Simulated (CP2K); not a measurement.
Consider acetone at its PBE geometry (Å).

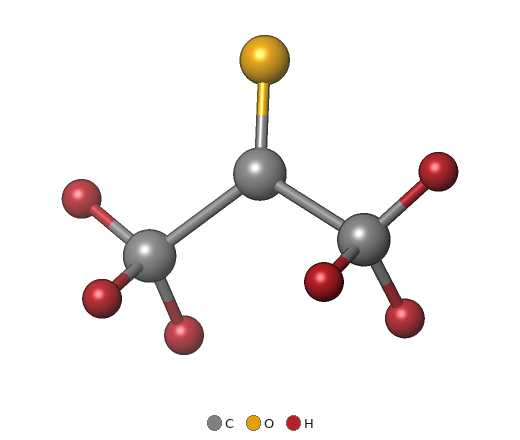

The molecule (carbon grey, oxygen orange, hydrogen red).

```xyz
10

C    -1.2756   -0.1200   -0.2189
C    -0.0326    0.0093    0.6404
C     1.2932    0.1105   -0.0890
O    -0.0984    0.0370    1.8651
H    -1.2055   -1.0045   -0.8696
H    -1.3664    0.7512   -0.8857
H    -2.1665   -0.1940    0.4127
H     2.1145    0.1867    0.6304
H     1.4430   -0.7670   -0.7359
H     1.2943    0.9908   -0.7496
```

Method: CP2K XAS_TDP, all-electron GAPW, PBEh(45%), aug-cc-pVDZ, TDA, GW2X-corrected core level, no relativity.

Q: Where do the C K-edge lines lie, and how strong are they?

Leading lines: C1 291.25 eV and C2 288.65 eV. The leading line of an atom is its first one with 35 % of the strongest within 2.5 eV of its lowest line over the strength cut. Core ionisation energies at this level: C1 292.56 and C2 295.31 eV.

The first six lines of each atom with a strength over 0.0015:

| atom | energy (eV) | states | strength, one atom | above the computed threshold |
| --- | --- | --- | --- | --- |
| C1 (bonded to C and 3 H), 2 alike | 290.26 | 1 | 0.0064 |  |
|  | 291.25 | 1 | 0.0213 |  |
|  | 291.31 | 1 | 0.0179 |  |
|  | 291.75 | 1 | 0.0048 |  |
|  | 292.09 | 1 | 0.0037 |  |
|  | 292.44 | 1 | 0.0063 |  |
| C2 (bonded to 2 C and O) | 288.65 | 1 | 0.0704 |  |
|  | 294.45 | 1 | 0.0028 |  |
|  | 294.82 | 1 | 0.0034 |  |
|  | 294.85 | 1 | 0.0030 |  |
|  | 295.25 | 1 | 0.0057 |  |
|  | 295.94 | 1 | 0.0036 | yes |

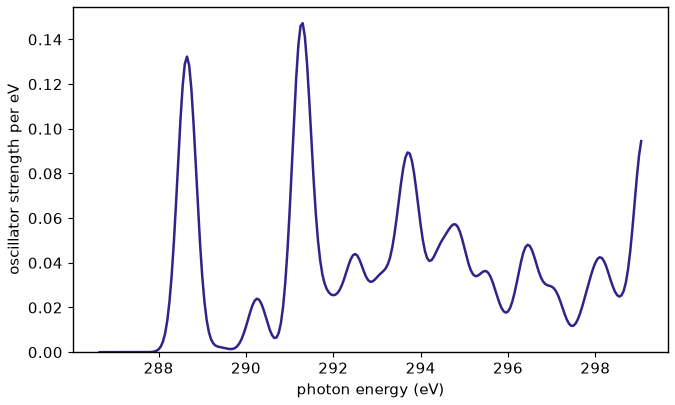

All atoms added, broadened by 0.5 eV.

Lines are vertical, at one geometry, with no vibrational structure. GW2X ionisation energies and lines can be off by 1 to 2 eV either way, and a good line position may hide errors that cancel. These values hold no scalar relativity, about 0.1 eV for C 1s. Rydberg lines, and the discretised continuum above threshold, depend on the basis and the box.

Measured cost: 15 s on 4 threads of Arm Neoverse V1, shared host (CP2K, core-level spectrum, PBEh(45%), all-electron, C3H6O, 10 atoms, basis aug-cc-pVDZ).

[Banner, clock and machine lines of the logs are left out without a mark of their own.]

[Logs are printed without paths, hosts, clocks, repeated set-up lines and the standing remarks that a program may print on its own settings, such as how far it seeks lower states.]

[Hosts, paths, dates, database ids (printed as entryN), source tags and the programs' standing remarks are cut or masked in the printed files.]
